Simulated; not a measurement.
**Ge4H (hydrogen-terminated (111) film, 8 layers): band edges against the vacuum level**

How far do hybrids and GW move each band edge of Ge4H (hydrogen-terminated (111) film, 8 layers) on an absolute scale?

Main program and level: unnamed code; density functionals and G0W0, plane waves, PAW, Coulomb interaction cut off across the vacuum.

**1. Set-up**

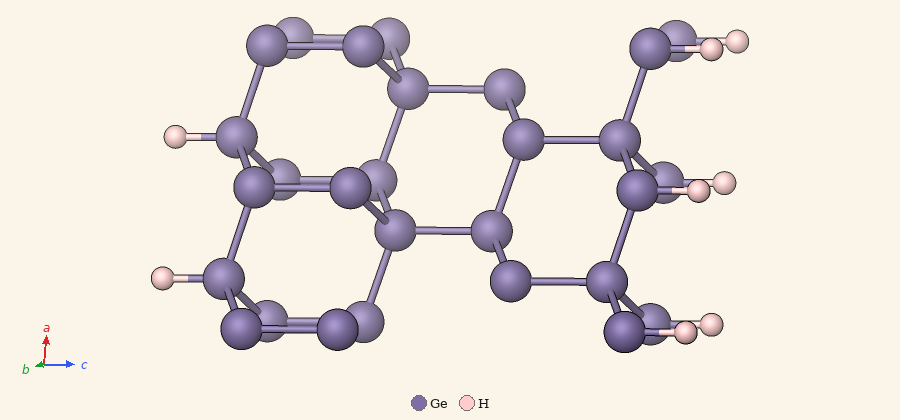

The starting structure, seen from the side, with the c axis across the page (germanium purple, hydrogen pink). 2×1×1 cells are drawn. Some periodic images of atoms are drawn too.

The cell holds 10 atoms: 8 Ge and 2 H. Its edges and angles: a = 4.001 Å, b = 4.001 Å, c = 50.500 Å, α = 90.0°, β = 90.0°, γ = 120.0°. It derives from Ge. Vacuum lies along c.

The structure was relaxed with PBEsol (ions only). The runs that relaxed it are not among those shown. The Coulomb interaction is cut off across the vacuum.

**2. PBEsol, 6×6×1 mesh**

The cheap functional maps the bands first; the places of the edges decide which points the dearer methods must see.

This step: DFT, PBEsol, plane waves, PAW; PAW set soft_1.

File input.yaml:

```yaml
crystal:
  lattice:
    - [4.000810168, 0.0, 0.0]
    - [-2.000405084, 3.4648032412, 0.0]
    - [0.0, 0.0, 50.5]
  atoms:
    - { symbol: Ge, position: [0.3333333333, 0.6666666667, 0.3956564849] }
    - { symbol: Ge, position: [0.0, 0.0, 0.4111404981] }
    - { symbol: Ge, position: [0.0, 0.0, 0.4595415556] }
    - { symbol: Ge, position: [0.6666666667, 0.3333333333, 0.4757361296] }
    - { symbol: Ge, position: [0.6666666667, 0.3333333333, 0.5242638704] }
    - { symbol: Ge, position: [0.3333333333, 0.6666666667, 0.5404584444] }
    - { symbol: Ge, position: [0.3333333333, 0.6666666667, 0.5888595019] }
    - { symbol: Ge, position: [0.0, 0.0, 0.6043435151] }
    - { symbol: H, position: [0.3333333333, 0.6666666667, 0.36490774] }
    - { symbol: H, position: [0.0, 0.0, 0.63509226] }
  periodic: [true, true, false]
kpoints:
  mp_grid: { grid: [6, 6, 1] }
  band_path:
    path:
      - [0, 0, 0]
      - [0.5, 0, 0]
      - [0.3333333333333, 0.3333333333333, 0]
      - [0, 0, 0]
    npoints: 10
hamiltonian:
  xc: pbesol
  pseudopotentials: { kind: paw, paw: { folder: soft_1 }, xc_functional: pbe }
scf:
  occupations: { method: fermi_dirac, width: 0.02 }
  n_extra_bands: 7
output:
  eigenvalues: true
  forces: true
  stress: true
  write_density: true
  write_potential: true
  elf: true
  volumetric_format: npy
```

Launch:

```console
dft run input.yaml --threads 3 --pin off --max-ram 92160MiB --backend cuda --events-out ev --progress --plain --runs-dir out --devices 1 --max-vram 13GiB
```

Numbers of over 12 decimals in the logs are rounded to 6 here.

Output:

```text
scf.n_extra_bands = 7 over 57 filled bands (N_el = 114.0): the run solves 64 bands
GPUs: using 1 of 1 available (devices: 1).
Engine: dft, x86_64-unknown-linux-gnu
Pseudopotentials: kind: paw
Pseudopotential: Ge, paw, valence charge 14, recommended cutoff 420 eV (normal), soft_1/Ge.paw
Pseudopotential: H, paw, valence charge 1, recommended cutoff 420 eV (normal), soft_1/H.paw
Functional definition: PBEsol
  exchange = pbesol_x
  correlation = pbesol_c
device memory: the entry about to start is reckoned to put 6.6 GiB on a device that reports 48.9 GiB free (of which the cap on the GPU budget leaves the run 13.0 GiB)
GPU FFT provider: cuFFT
GPU libraries: cuBLAS 13.8.2, cuFFT 12.4.0, cuSOLVER 12.3.4
Crystal: 10 atoms, lattice volume = 700.032 Å³
Basis set: ecut = 420 eV, 13837 PW (Γ), exchange–correlation on 54×54×720 points (8 copies of the dense FFT grid, shifted against one another)
Bands: 64, of which v1, the nominal top of the filled ones, is band 57 counted from 1 (56 counted from 0)
Symmetry: 12 space group operations
Space group: P-3m1 (ITA 164), of the structure as read, at distance tolerance 8.9e-5 Å
k-points: 7 of 36
Non-local potential: Ge, projectors of the file, l = 0: 2, l = 1: 2, l = 2: 3, l = 3: 1
Non-local potential: H, projectors of the file, l = 0: 2, l = 1: 1
PAW form: soft (Blöchl's): semilocal exchange-correlation on the pseudo side does not see the compensation charge
PAW frozen core: Ge, regenerated for the run's functional, and the local potential with it (the file was generated under x = pbe(κ = 0.804, μ = 0.219515), c = pbe(β = 0.066725))
PAW one-centre angular grid: Ge, 590 points (default); XC on 64 Gauss nodes
PAW one-centre angular grid: H, 110 points (default); XC on 64 Gauss nodes
Initial density: superposition of atomic densities (neutral atoms: chi_scale 0, normalization atom)
Initial wavefunctions: pseudopotential atomic-orbital guess
GPU buffer pool allocated for 262440 grid points (all kernels)
GPU transforms: local potential and band sums: pruned to the plane-wave sphere, on 27×27×360
Functional: x = pbesol(κ = 0.804, μ = 0.123457), c = pbesol(β = 0.046)
iter 1 solved again at ethr=2.72e-3 eV; its pass at ethr=3.10e-3 eV (dr2=3.10e0 eV) is discarded
SCF iter   1: F=—  HF=-34059.384902 eV  |F-HF|=—  |Δ(HF+E_count)|=         —  Δρ=2.30e-2  dr2=3.08e0  ethr=2.72e-3  ⟨swp⟩=1.0  Hψ=2591  notcnv=0
preconditioner: auto → Resta (q_TF=auto, 2.016 Å⁻¹)  ε∞=1.5  [insulator: Δε(μ)=0.456 eV  Ē_g=21.272 eV  σ=0.020 eV  W_gap=1.00  n_scr=122 (ndim 8)  ℏωp=15.0 eV  f_vac=0.695  D(μ)=0.00/eV (n_scr^D=0)  ε∞_Penn≈1.5  vacuum switching on, ρ_ref=3.3e-2 e/Å³]
SCF iter   2: F=—  HF=-34058.792779 eV  |F-HF|=—  |Δ(HF+E_count)|=   5.92e-1  Δρ=1.08e-2  dr2=6.70e-1  ethr=2.70e-3  ⟨swp⟩=3.0  Hψ=604  notcnv=0
SCF iter   3: F=—  HF=-34058.735589 eV  |F-HF|=—  |Δ(HF+E_count)|=   5.72e-2  Δρ=2.67e-3  dr2=6.15e-1  ethr=5.87e-4  ⟨swp⟩=4.0  Hψ=835  notcnv=0  defer=9
SCF iter   4: F=—  HF=-34058.657812 eV  |F-HF|=—  |Δ(HF+E_count)|=   7.78e-2  Δρ=1.16e-3  dr2=1.72e-2  ethr=5.40e-4  ⟨swp⟩=4.0  Hψ=639  notcnv=0  defer=10
SCF iter   5: F=—  HF=-34058.656143 eV  |F-HF|=—  |Δ(HF+E_count)|=   1.67e-3  Δρ=4.86e-4  dr2=1.33e-3  ethr=1.51e-5  ⟨swp⟩=3.7  Hψ=724  notcnv=0  defer=10
SCF iter   6: F=—  HF=-34058.656328 eV  |F-HF|=—  |Δ(HF+E_count)|=   1.85e-4  Δρ=1.71e-4  dr2=1.41e-4  ethr=1.17e-6  ⟨swp⟩=3.1  Hψ=762  notcnv=0  defer=10
SCF iter   7: F=—  HF=-34058.656314 eV  |F-HF|=—  |Δ(HF+E_count)|=   1.44e-5  Δρ=3.27e-5  dr2=4.99e-6  ethr=1.24e-7  ⟨swp⟩=3.0  Hψ=812  notcnv=0  defer=10
SCF iter   8: F=—  HF=-34058.656528 eV  |F-HF|=—  |Δ(HF+E_count)|=   2.14e-4  Δρ=1.02e-5  dr2=6.38e-7  ethr=4.38e-9  ⟨swp⟩=3.4  Hψ=935  notcnv=0  defer=10
SCF iter   9: F=-34058.656528 eV  HF=-34058.656528 eV  |F-HF|=3.46e-8  |Δ(HF+E_count)|=   5.83e-7  Δρ=2.68e-6  dr2=5.36e-8  ethr=8.77e-11  ⟨swp⟩=22.9  Hψ=5012  notcnv=0
SCF 1 converged in 9 iterations: F = -34058.656528 eV  dr2 = 5.36e-8
[...]
device memory: the entry about to start is reckoned to put 4.8 GiB on a device that reports 44.3 GiB free (of which the cap on the GPU budget leaves the run 13.0 GiB)
NSCF: frozen V_eff on 31 k-points
WARN: The output density's exchange-correlation potential varies sharply where the density is thin. Do not read a vacuum level from v_tot or v_xc, or from such a field of the output density. On a cell that repeats whose density bears no net charge and no dipole along the vacuum's axis use v_es (v_loc + v_h of the components); under efield.dipole_correction with no amplitude use v_es + v_field, which holds any externa [...]
SCF converged after 9 iterations
Free energy (F): -34058.656528 eV
Harris-Foulkes:  -34058.656528 eV  (|F-HF|=3.46e-8)
Internal energy: -34058.656525 eV  (E = F + TS)
E sigma→0 (E₀):  -34058.656527 eV
Entropy (-TS):   -0.000003 eV (-0.000 meV/atom)
Fermi energy:    -4.133208 eV
--- Per-component energies (eV) ---
  E_band       = -2639.891848
  E_kinetic    = 768.657826
  E_local      = -721259.918461  (includes V_loc(G=0)·N_el)
  E_nonlocal   = 1759.768697
  E_hartree    = 359487.897234
  E_xc         = -584.711024
  E_vxc        = -542.140667  (∫ρ·V_xc dr)
  E_paw        = -15784.274253  (= ΣΔE_a)
  E_vpaw       = -2341.990283  (= ΣTr[D̂ρ^β])
  E_aug_tail   = -0.001641  (compensation charges beyond the density's cutoff)
  E_ewald      = 341546.581594
  E_core_change = 7.343502  (= ΣΔE_core)
  E_smearing   = -0.000003  (= −TS)
  E_closure    = -0.000000  (closes the sum)
  Σ components = -34058.656528   (vs F -34058.656528, Δ=0.00e0)
--- Forces (eV/Å), atoms counted from 1 ---
  atom   1  Ge     0.00000000    -0.00000000     0.00217886
  atom   2  Ge    -0.00000000     0.00000000     0.00480415
  atom   3  Ge    -0.00000000    -0.00000000    -0.00327993
  atom   4  Ge     0.00000000     0.00000000     0.00394549
  atom   5  Ge    -0.00000000    -0.00000000    -0.00394549
  atom   6  Ge    -0.00000000     0.00000000     0.00327993
  atom   7  Ge     0.00000000    -0.00000000    -0.00480415
  atom   8  Ge     0.00000000     0.00000000    -0.00217886
  atom   9  H      0.00000000     0.00000000    -0.00407572
  atom  10  H      0.00000000     0.00000000     0.00407572
  max |Σ_I F_I| component: 1.82e-17 eV/Å
--- 2D stress c σ (N/m, compression-positive) ---
        0.563178       0.000000       0.000000
       -0.000000       0.563178       0.000000
        0.000000       0.000000       0.000000
  P = ½ c Tr σ = 0.5632 N/m
--- Band table (eV; the first three rows and the last of 7) ---
  k-point 0: bands = [... 53 lower, -4.7500, -4.7500, -4.3240, -4.3240, -3.9562, -3.7535, -3.5703, -3.3854, ... 3 higher]
  k-point 1: bands = [... 53 lower, -5.7343, -5.2995, -5.2406, -4.7715, -2.7428, -2.5301, -2.4929, -2.3326, ... 3 higher]
  k-point 2: bands = [... 53 lower, -6.4839, -5.9637, -5.8941, -5.4733, -3.3176, -3.1820, -2.9072, -2.5514, ... 3 higher]
  k-point 6: bands = [... 53 lower, -7.7970, -6.7485, -6.7485, -6.7265, -2.2631, -2.1441, -2.1441, -0.7322, ... 3 higher]
  ° read free of the cell's end (the report's vacuum.weakly_bound_levels)
```

Run time: 10 s. Hardware: 1 × NVIDIA H100 80GB HBM3 (shared by 6 runs) with 3 threads of AMD EPYC 7R13 (Zen 3), shared host; peak memory 1.2 GiB.

This step gave:

- filled bands: 57
- gap: 0.3678 eV
- valence top at: Γ
- conduction bottom at: Γ
- least direct gap: 0.3678 eV
- cell height: 50.5 Å
- thickness between outer atoms: 13.64 Å
- ionisation potential (top face): 4.324 eV
- electron affinity (top face): 3.956 eV

The gap is direct, at Γ.

The planar mean of the electrostatic potential energy oscillates, so the rows of the table below give means over windows of 2 Å about each position, cut where the curve ends. Its maxima inside the range that stand out by 2 % of the span (Å: eV): -6.5: -1.96, -3.2: -2.26, 0.0: -2.20, 3.2: -2.26, 6.5: -1.96. Its minima: -6.7: -2.21, -4.9: -12.2, -1.7: -12.1, 1.7: -12.1, 4.9: -12.2, 6.7: -2.21.

The planar mean of the electrostatic potential energy by height above the sheet's middle; means over each step:

```csv
height above the sheet's middle (Å),planar mean of the electrostatic potential energy (eV)
-10,-7.8e-4
-8,-0.289
-6,-5.62
-4,-6.95
-2,-8.95
0,-5.00
2,-8.95
4,-6.95
6,-5.62
8,-0.289
10,-7.8e-4
```

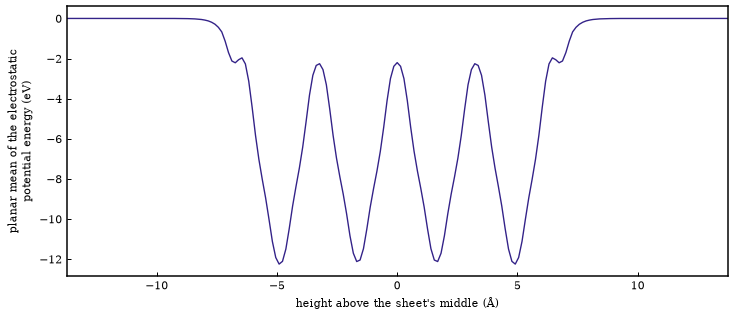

Planar mean of the electrostatic potential energy against height above the sheet's middle.

**3. HSE06, 6×6×1 mesh**

The screened hybrid is the usual rung above semilocal functionals: a quarter of exact exchange, cut off beyond a few ångström.

This step: DFT, HSE06, plane waves, PAW; PAW set soft_1.

Edit input.yaml of step 2 so:

```diff
@@ -20,13 +20,9 @@
   band_path:
-    path:
-      - [0, 0, 0]
-      - [0.5, 0, 0]
-      - [0.3333333333333, 0.3333333333333, 0]
-      - [0, 0, 0]
-    npoints: 10
+    path: [[0.0, 0.0, 0.0], [0.5, 0.0, 0.0], [0.3333333333, 0.3333333333, 0.0]]
+    npoints: 1
 hamiltonian:
-  xc: pbesol
-  pseudopotentials: { kind: paw, paw: { folder: soft_1 }, xc_functional: pbe }
+  xc: hse06
+  pseudopotentials: { kind: paw, paw: { folder: soft_1 } }
 scf:
-  occupations: { method: fermi_dirac, width: 0.02 }
+  occupations: { method: fixed }
   n_extra_bands: 7
@@ -34,4 +30,2 @@
   eigenvalues: true
-  forces: true
-  stress: true
   write_density: true
```

Output:

```text
[...]
GPUs: using 1 of 1 available (devices: 1).
[...]
davidson cushion auto → on  (no smearing: the cushion is to keep the highest requested band from converging to the state above it; pin scf.eigensolver.cushion to override)
[...]
GPU FFT provider: cuFFT
GPU libraries: cuBLAS 13.8.2, cuFFT 12.4.0, cuSOLVER 12.3.4
Crystal: 10 atoms, lattice volume = 700.032 Å³
Basis set: ecut = 420 eV, 13837 PW (Γ)
Bands: 64, of which v1, the nominal top of the filled ones, is band 57 counted from 1 (56 counted from 0)
Symmetry: 12 space group operations
[...]
k-points: 7 of 36
[...]
GPU buffer pool allocated for 262440 grid points (all kernels)
[...]
SCF iter   8: F=-34391.006004 eV  HF=-34391.006026 eV  |F-HF|=2.21e-5  |Δ(HF+E_count)|=   1.04e-5  Δρ=2.85e-5  dr2=1.17e-5  ethr=6.93e-8  ⟨swp⟩=4.3  Hψ=1476  notcnv=0
SCF 1 stopped early in 8 iterations: F = -34391.006004 eV  dr2 = 1.17e-5
[...]
NSCF: frozen V_eff on 3 k-points
[...]
hybrid SCF converged: 2 outer / 11 inner (+8 warm-up), last move |dexx| = 4.82e-6 eV, tail = 1.45e-7 eV
Stability not checked: this state was not tested for a lower state beside it, because the functional holds exact exchange (a hybrid, or Hartree-Fock), whose exchange loop this test does not read (fock_operator; see scf.lower_state_search)
Free energy (F): -34398.238563 eV
Frozen-core exchange: fock
[...]
Internal energy: -34398.238563 eV  (E = F + TS)
E sigma→0 (E₀):  -34398.238563 eV
Fermi energy:    -4.674902 eV
[...]
--- Band table (eV; the first three rows and the last of 7) ---
  k-point 0: bands = [... 53 lower, -5.1293, -5.1293, -4.6749, -4.6749, -3.6033, -3.3674, -3.1012, -2.9932, ... 3 higher]
  k-point 1: bands = [... 53 lower, -6.1949, -5.7233, -5.6553, -5.1513, -2.3285, -2.1920, -2.1695, -1.9352, ... 3 higher]
  k-point 2: bands = [... 53 lower, -7.0182, -6.4470, -6.3594, -5.9160, -3.0351, -2.8262, -2.6078, -2.1938, ... 3 higher]
  k-point 6: bands = [... 53 lower, -8.5434, -7.2971, -7.2971, -7.2669, -1.9004, -1.7812, -1.7812, -0.2704, ... 3 higher]
  the weakly bound empty levels are not read free of the cell's end (exact_exchange)
```

Wall time 56 s (1 × NVIDIA H100 80GB HBM3 (shared by 6 runs) with 3 threads); peak memory 2.2 GiB.

This step gave:

```yaml
gap: 1.072 eV
valence_top_at: Γ
conduction_bottom_at: Γ
least_direct_gap: 1.072 eV
cell_height: 50.5 Å
thickness_between_outer_atoms: 13.64 Å
ionisation_potential_top_face: 4.675 eV
electron_affinity_top_face: 3.603 eV
exact_exchange_fraction: 0.25
```

The gap stands +0.70 eV against PBEsol.

**4. G0W0@PBEsol, 474 bands, 6×6×1 mesh**

G0W0 replaces the xc potential by the self-energy, built once from these orbitals. Only a window of levels is corrected, while the sums run over the empty bands that the input names. This step takes PAW set soft_1 files.

This step: G0W0 on PBEsol, plane waves, PAW; PAW set soft_1.

Edit input.yaml of step 3 so:

```diff
@@ -19,16 +19,12 @@
   mp_grid: { grid: [6, 6, 1] }
-  band_path:
-    path: [[0.0, 0.0, 0.0], [0.5, 0.0, 0.0], [0.3333333333, 0.3333333333, 0.0]]
-    npoints: 1
 hamiltonian:
-  xc: hse06
-  pseudopotentials: { kind: paw, paw: { folder: soft_1 } }
+  xc: pbesol
+  pseudopotentials: { kind: paw, paw: { folder: soft_1 }, xc_functional: pbe }
 scf:
   occupations: { method: fixed }
-  n_extra_bands: 7
-output:
-  eigenvalues: true
-  write_density: true
-  write_potential: true
-  elf: true
-  volumetric_format: npy
+gw:
+  n_empty_bands: 417
+  ecut_chi: 41
+  qp_bands: [v3, c3]
+  qp_kpoints: band_edges
+  screening: { model: contour_deformation }
```

Output:

```text
GPUs: using 1 of 1 available (devices: 1).
[...]
GPU FFT provider: cuFFT
GPU libraries: cuBLAS 13.8.2, cuFFT 12.4.0, cuSOLVER 12.3.4
Crystal: 10 atoms, lattice volume = 700.032 Å³
Basis set: ecut = 420 eV, 13837 PW (Γ)
Bands: 69, of which v1, the nominal top of the filled ones, is band 57 counted from 1 (56 counted from 0)
Symmetry: 12 space group operations
[...]
k-points: 7 of 36
[...]
1    59     -2.5301    -9.0251    -3.5240   -13.0576  0.7189    -1.9853    -2.0216  root
[...]
6    57     -6.7264   -14.7164     1.8756   -12.7945  0.7013    -6.7730    -6.7727  root
     6    58     -2.2631    -7.6252    -3.6755   -11.7029  0.7240    -1.8436    -1.8610  root
     6    59     -2.1440    -7.5809    -3.6875   -11.6733  0.7229    -1.7212    -1.7391  root
     6    60     -2.1440    -7.5809    -3.6875   -11.6733  0.7229    -1.7212    -1.7391  root
[key lines of the parts left out:]
SCF converged after 9 iterations
Free energy (F): -34058.656561 eV
Fermi energy:    -4.324011 eV
```

The job ended after 47 s (1 × NVIDIA H100 80GB HBM3 (shared by 6 runs) with 3 threads; peak memory 2.3 GiB; 60 s of CPU time).

This step gave:

```yaml
bands_summed: 474
plane_waves_in_the_screening_matrix: 401
g0w0_gap_on_the_mesh: 0.8718 eV
k_of_the_valence_top: 0, 0, 0
k_of_the_conduction_bottom: 0, 0, 0
starting_gap_on_the_mesh: 0.3678 eV
least_direct_g0w0_gap_on_the_computed_points: 0.8718 eV
```

The gap on the mesh goes from 0.37 eV to 0.87 eV, a correction of +0.50 eV. Between the two edge states, bare exchange in place of the xc potential would open the gap by 4.70 eV, and correlation takes back 4.20 eV.

**5. G0W0@PBEsol, 1089 bands, 6×6×1 mesh**

Another rung: the empty bands reach about as high as the screening cutoff, so the two stay in balance.

Edit input.yaml of step 4 so:

```diff
@@ -24,5 +24,6 @@
   occupations: { method: fixed }
+  convergence: { dr2_threshold: 1.0e-10 }
 gw:
-  n_empty_bands: 417
-  ecut_chi: 41
+  n_empty_bands: 1032
+  ecut_chi: 75.0
   qp_bands: [v3, c3]
```

Output:

```text
GPUs: using 1 of 1 available (devices: 1).
[...]
GPU FFT provider: cuFFT
GPU libraries: cuBLAS 13.8.2, cuFFT 12.4.0, cuSOLVER 12.3.4
Crystal: 10 atoms, lattice volume = 700.032 Å³
Basis set: ecut = 420 eV, 13837 PW (Γ)
Bands: 69, of which v1, the nominal top of the filled ones, is band 57 counted from 1 (56 counted from 0)
Symmetry: 12 space group operations
[...]
k-points: 7 of 36
[...]
1    57     -4.7714   -15.1687     0.8559   -14.0716  0.7163    -5.0176    -5.0126  root
[...]
6    57     -6.7263   -14.7164     1.6164   -12.7945  0.6981    -7.0409    -7.0318  root
     6    58     -2.2630    -7.6252    -3.8530   -11.7028  0.7229    -2.0340    -2.0385  root
     6    59     -2.1439    -7.5809    -3.8630   -11.6733  0.7213    -1.9098    -1.9146  root
     6    60     -2.1439    -7.5809    -3.8630   -11.6733  0.7213    -1.9098    -1.9146  root
[key lines of the parts left out:]
SCF converged after 12 iterations
Free energy (F): -34058.656561 eV
Fermi energy:    -4.323907 eV
```

Elapsed: 87 s, on 1 × NVIDIA H100 80GB HBM3 (shared by 6 runs) with 3 threads; peak memory 4.6 GiB.

Numbers from this step:

```yaml
bands_summed: 1089
plane_waves_in_the_screening_matrix: 1013
g0w0_gap_on_the_mesh: 0.9692 eV
k_of_the_valence_top: 0, 0, 0
k_of_the_conduction_bottom: 0, 0, 0
starting_gap_on_the_mesh: 0.3678 eV
least_direct_g0w0_gap_on_the_computed_points: 0.9692 eV
```

Against the run with 6×6×1 mesh, 417 empty bands, screening to 41 eV, PAW set soft_1 files, the gap moves by +0.10 eV.

**6. Edges on one scale**

Energies in eV below the vacuum level of the top face. Times are wall times on 1 × NVIDIA H100 80GB HBM3 (shared by 6 runs) with 3 threads of AMD EPYC 7R13 (Zen 3), shared host, good to a factor of about two.

| level | mesh | ionisation potential | electron affinity | difference | time |
| --- | --- | --- | --- | --- | --- |
| PBEsol | 6×6×1 | 4.32 | 3.96 | 0.37 | 10 s |
| HSE06 | 6×6×1 | 4.67 | 3.60 | 1.07 | 56 s |
| G0W0@PBEsol, 474 bands | 6×6×1 | 4.21 | 3.34 | 0.87 | 47 s |
| G0W0@PBEsol, 1089 bands | 6×6×1 | 4.55 | 3.58 | 0.97 | 87 s |

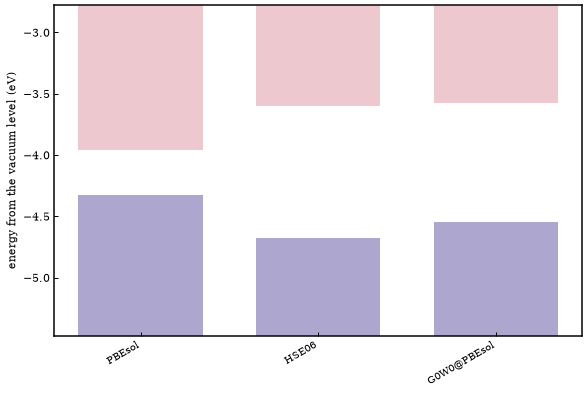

Valence (lower) and conduction (upper) bands against the vacuum level.

**7. Summary of results**

```yaml
pbesol: IP 4.32 eV, EA 3.96 eV
hse06: IP 4.67 eV, EA 3.60 eV
g0w0_pbesol_1089_bands_short_of_the_band_limit: IP 4.55 eV, EA 3.58 eV
estimated_g0w0_limit: IP 4.81 eV, EA 3.76 eV
known_limits: not at the basis limit; coarse mesh for a sheet; no spin-orbit coupling
```

**Reading.** From 474 to 1089 bands the ionisation potential grows by +0.34 eV while the gap changes by +0.10 eV. A line in one over the bands estimates limits of 4.81 eV and 3.76 eV. Against PBEsol, G0W0 at that limit moves the valence edge by −0.48 eV and the conduction edge by +0.19 eV. Absolute G0W0 levels, the valence edge above all, usually converge more slowly with bands than the gap, and all values hold for this one mesh. In a film the band edges may be surface states, so its gap need not approach the bulk's. At these cutoffs the gaps of films stand short of the band limit, often by tenths of an eV, while the trend with thickness is less touched. The mesh in the plane is coarse for a sheet; gap and any exciton binding can still move on denser ones. The many-body steps are scalar-relativistic: spin-orbit coupling is not in them. The program marks a band-edge row as in doubt, so the gap is less sure than its digits.

[Paths, hosts, dates, memory and timing lines, banners, echoed tables and standing remarks are left out of the program output.]

[Logs are printed without paths, hosts, clocks, repeated set-up lines and the standing remarks that a program may print on its own settings, such as how far it seeks lower states.]

[Runs of the session that timed out or met a known fault of the program may be left out.]

[Cells called generated may have been cut or substituted from an entry of the Crystallography Open Database or the Materials Project.]

[Hosts, paths, dates, database ids (printed as entryN), source tags and the programs' standing remarks are cut or masked in the printed files.]
